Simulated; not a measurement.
# Layer-resolved density of states of 2H-WSSe under honeycomb ZnO

The density of states of 2H-WSSe under honeycomb ZnO, projected onto the atoms of each layer (PBE-D3(BJ), 18 × 18 k-points in the plane). Symbols along the top name the layers, the dashed line is the valence edge. The brightest or darkest 1 % of values share one colour.

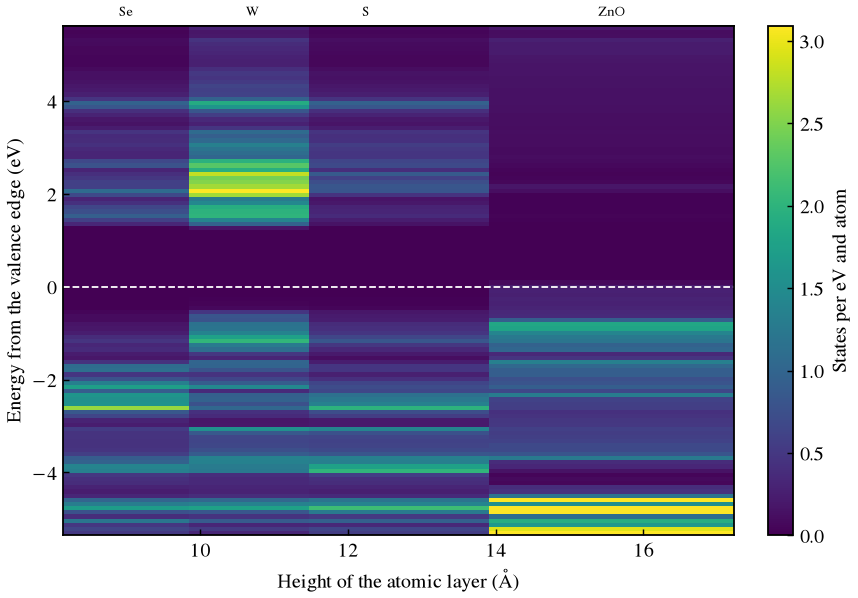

On this mesh of k-points the gap is 1.11 eV, and no layer has states in it. In the top 1 eV of the valence band the ZnO layer at 15.6 Å has the most states per atom (0.70 per eV), in the lowest 1 eV of the conduction band the W layer at 10.7 Å (1.49). Spin–orbit coupling is left out. Both sheets share one cell in the plane, so at least one of them is strained.

Values given without a source come from calculations.

The run (SCF, bands and DOS, PBE-D3(BJ), ZnWSeSO, 5 atoms, k-mesh 18×18×1, cutoff 420 eV) took 35 s on 2 threads of Intel Xeon at 2.70GHz, shared host.
